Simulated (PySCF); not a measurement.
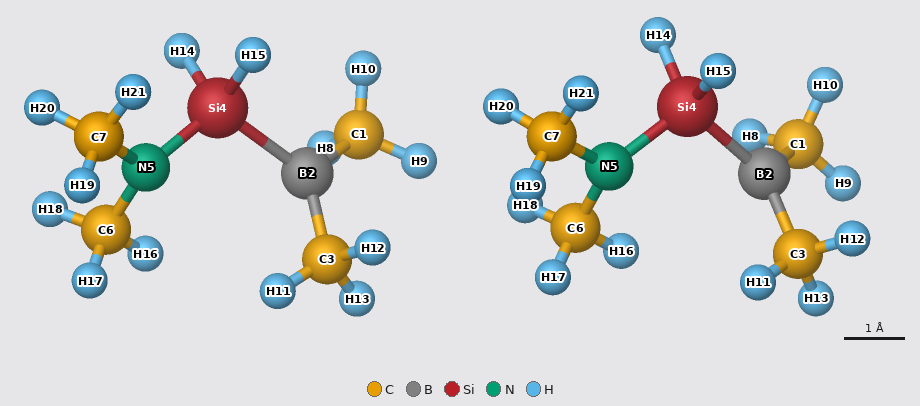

Two geometries of C4H14BNSi, drawn at one scale. One is the start of a relaxation, the other its converged end. Style: ball-and-stick. Shown from a free direction.

These are results of PySCF 2.14.0, density-fitted response routines, PBE0-D3(BJ)/def2-SVP geometry optimisation, gas phase, not measurements. 

**Which geometry has the lower energy?**

The left one is the relaxed one. The start comes from GFN2-xTB. The largest move after the best rigid fit is that of H9, 0.85 Å. By element the largest moves are H 0.85 Å, C 0.41 Å, Si 0.29 Å, B 0.11 Å, N 0.06 Å. Some distances before and after: B2–Si4 1.966 → 2.032 Å, Si4–H15 1.479 → 1.503 Å, Si4–H14 1.491 → 1.514 Å, C1–H8 1.091 → 1.110 Å. Among the angles between lasting bonds that change: B2–C1–H8 110.7° → 103.7°, B2–Si4–H15 115.3° → 108.7°, B2–C1–H10 110.2° → 115.4°. Among other motions, groups turn about B2–Si4 by about 25°, C1–B2 by about 25°. The energy falls by 4.14 kcal/mol in 11 geometry steps.

The PBE0-D3(BJ)/def2-SVP geometry optimisation behind this (21 atoms in its input) took 2.2 min of wall time on one thread of Arm Neoverse V2, with a peak memory of 0.7 GiB. The host was shared with other jobs.
